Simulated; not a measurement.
Sc2AlN3: single-point calculation

- system: Sc2AlN3 (P6₃mc, 12 atoms in the cell)
- method: DFT, pbe96, plane waves, PAW

The structure was made by a generator, so it may or may not be a known phase.

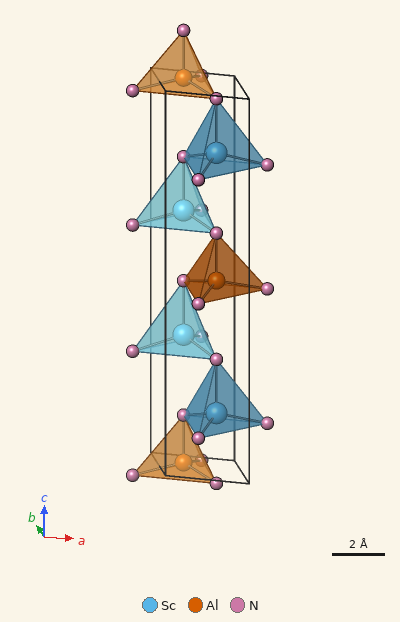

The structure as given in the input (polyhedral view of the cell of the calculation, seen at an oblique angle; polyhedra are completed across the faces of the cell).

**The input**
```yaml
crystal:
  lattice:
    - [3.4392501224, 0.0, 0.0]
    - [-1.7196250612, 2.9784779759, 0.0]
    - [0.0, 0.0, 15.3362120967]
  atoms:
    - { symbol: Sc, position: [0.3333333333, 0.6666666667, 0.3331881488] }
    - { symbol: Sc, position: [0.3333333333, 0.6666666667, 0.6565739048] }
    - { symbol: Sc, position: [0.6666666667, 0.3333333333, 0.1565739048] }
    - { symbol: Sc, position: [0.6666666667, 0.3333333333, 0.8331881488] }
    - { symbol: Al, position: [0.3333333333, 0.6666666667, 0.00114717] }
    - { symbol: Al, position: [0.6666666667, 0.3333333333, 0.50114717] }
    - { symbol: "N", position: [0.3333333333, 0.6666666667, 0.1242650626] }
    - { symbol: "N", position: [0.3333333333, 0.6666666667, 0.4737368374] }
    - { symbol: "N", position: [0.3333333333, 0.6666666667, 0.7960888663] }
    - { symbol: "N", position: [0.6666666667, 0.3333333333, 0.2960888663] }
    - { symbol: "N", position: [0.6666666667, 0.3333333333, 0.6242650626] }
    - { symbol: "N", position: [0.6666666667, 0.3333333333, 0.9737368374] }
basis:
  ecutwfc: 420
kpoints:
  mp_grid: { grid: [12, 12, 2] }
hamiltonian:
  xc: pbe96
scf:
  occupations: { method: gaussian, width: 0.02 }
  max_iter: 80
output:
  forces: true
  eigenvalues: true
  stress: true
```

Command:
```bash
dft run input.yaml --threads 1 --pin off --max-ram 2560MiB --backend cpu --events-out ev --progress --plain --runs-dir out
```

**Log**
```
Error: YAML parse error: error: line 24 column 7: hamiltonian.xc: unknown variant `pbe96`, expected one of `lda`, `lda-pw`, `pw92`, `pbe`, `pbesol`, `rpbe`, `revpbe`, `blyp`, `pbe0`, `revpbe0`, `b3lyp`, `b3lyp5`, `hse06`, `wpbeh`, `hiss`, `lc_wpbe`, `cam_b3lyp`, `hf`, `r2scan`, `r2scanh`, `r2scan0`, `r2scan50`
  --> <input>:24:7
   |
22 |   mp_grid: { grid: [12, 12, 2] }
23 | hamiltonian:
24 |   xc: pbe96
   |       ^ hamiltonian.xc: unknown variant `pbe96`, expected one of `lda`, `lda-pw`, `pw92`, `pbe`, `pbesol`, `rpbe`, `revpbe`, `blyp`, `pbe0`, `revpbe0`, `b3lyp`, `b3lyp5`, `hse06`, `wpbeh`, `hiss`, `lc_wpbe`, `cam_b3lyp`, `hf`, `r2scan`, `r2scanh`, `r2scan0`, `r2scan50`
25 | scf:
26 |   occupations: { method: gaussian, width: 0.02 }
   |
```

**Outcome**

- outcome: refused by the program
- space group (tolerance 0.01 Å): P6₃mc (186)
- hardware: 1 thread of AMD EPYC (Zen 5), 192 GiB of memory available, shared host

A setting was made wrong on purpose: an unknown functional (`hamiltonian.xc`). The program refused the input: “YAML parse error: error: line 24 column 7: hamiltonian.xc: unknown variant `pbe96`, expected one of `lda`, `lda-pw`, `pw92`, `pbe`, `pbesol`, `rpbe`, `revpbe`, `blyp`, `pbe0`, `revpbe0`, `b3lyp`, `b3lyp5`, `hse06`, `wpbeh`, `hiss`, `lc_wpbe`, `cam_b3lyp`, `hf`, `r2scan`, `r2scanh`, `r2scan0`, `r2scan50` --> …”

The run behind this (12 atoms in its input) lasted 0.03 s of wall time on one thread of AMD EPYC 9R45 (Zen 5). The machine was shared with other jobs. The program was a development build.
